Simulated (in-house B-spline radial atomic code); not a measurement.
System: Eu⁵¹⁺ in [Ne] 3s2. All runs are linear response, scalar-relativistic (spin-free X2C), without spin-orbit coupling, computed with an in-house B-spline radial code. Wanted, and plotted below: the lowest ¹P (full response) and ³P (Tamm-Dancoff) excitations, 3s→3p, by BHandHLYP, BLYP, LDA (VWN5), PBE and TDHF.

The ¹P energy runs from 269.9 eV (TDHF) to 272.9 eV (PBE), the ³P energy from 224.4 eV (TDHF) to 229.0 eV (LDA (VWN5)). The gap between the two (full singlet less Tamm-Dancoff triplet) is smallest for LDA (VWN5) (43.4 eV) and largest for BHandHLYP (46.2 eV).

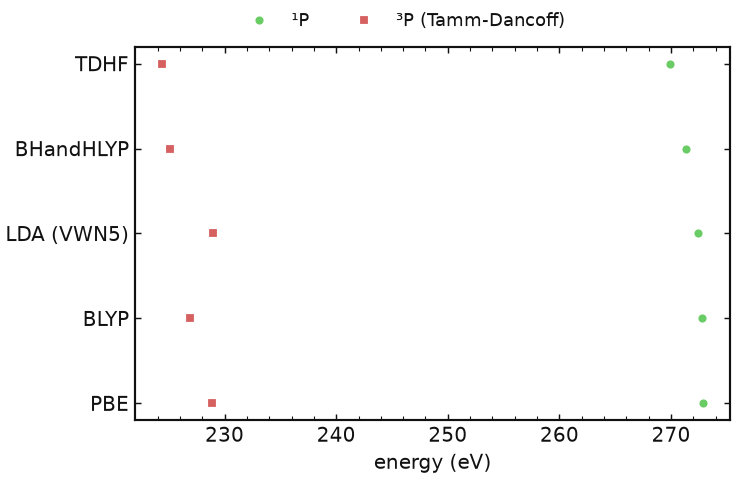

Time and hardware: 5 timed runs behind this took 0.3 to 0.6 s of wall time each (median 0.4 s), on one thread of Arm Neoverse N1. The hosts were shared with other jobs, which can slow a run.
